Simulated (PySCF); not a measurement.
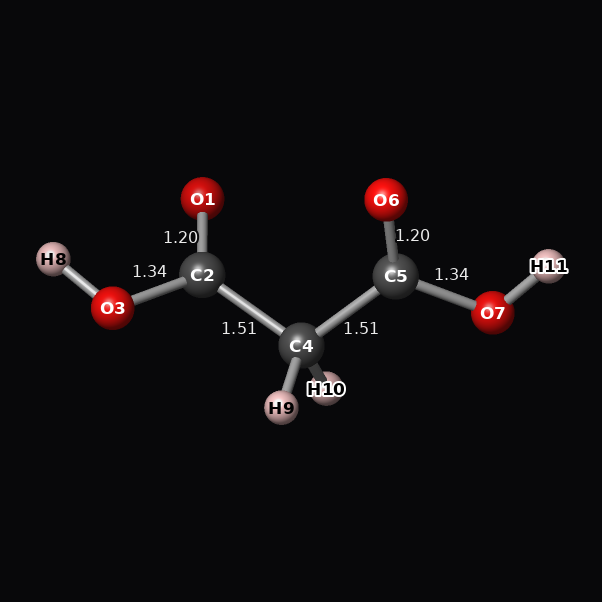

The numbers beside the sticks are distances in Å. Sticks don't show bond order. Computed geometry: PBE0-D3(BJ)/def2-SVP optimisation. No frequency run is at hand to confirm it as a minimum.

Which of the marked bonds are single, double, triple or aromatic?

O1–C2 double; C2–O3 single; C2–C4 single; C4–C5 single; C5–O6 double; C5–O7 single.

Write the SMILES.

O=C(O)CC(=O)O

Run time: the PBE0-D3(BJ)/def2-SVP geometry optimisation behind this (11 atoms in its input) took 62 s of wall time on one thread (processor not recorded).
